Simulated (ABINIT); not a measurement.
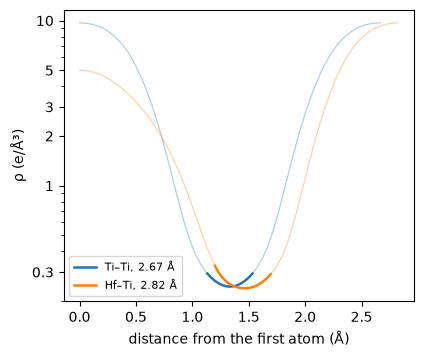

The picture shows: HfTi2. Valence charge density (pseudo) along straight lines between neighbouring atoms. Thin, pale parts lie inside the atomic spheres.

Space group P-3m1; a generated structure, not necessarily the stable one.

Computed with ABINIT 10.8.3, ABINIT Kohn-Sham DFT of a periodic cell, PBE, JTH PAW PBE v2.0.

In a PAW calculation such maps are meaningful between the atoms, not at the nuclei.

What can be read from the curves?

Answer. Ti–Ti (2.67 Å): ρ at the midpoint is about 0.24 e/Å³.
Hf–Ti (2.82 Å): ρ is about 0.24 e/Å³ halfway.

The PBE single point behind this (3 atoms in its input) took 82 s of wall time on one thread of Arm Neoverse V1. Command: `abinit run.abi > log 2>&1`. The host was shared with other jobs.
